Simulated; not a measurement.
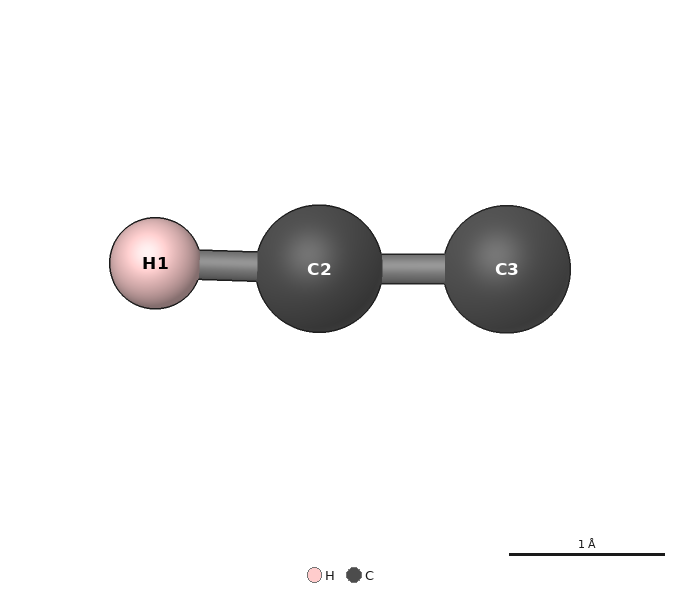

(Drawn from a calculation with the program.)

Orthographic view. Distant atoms are faded towards the background colour. State: neutral, doublet. Geometry: a fixed input geometry, not necessarily a minimum.

Give the distance matrix in Å.

```
atom    H1    C2    C3
  H1  0.00            
  C2  1.06  0.00      
  C3  2.28  1.22  0.00
```
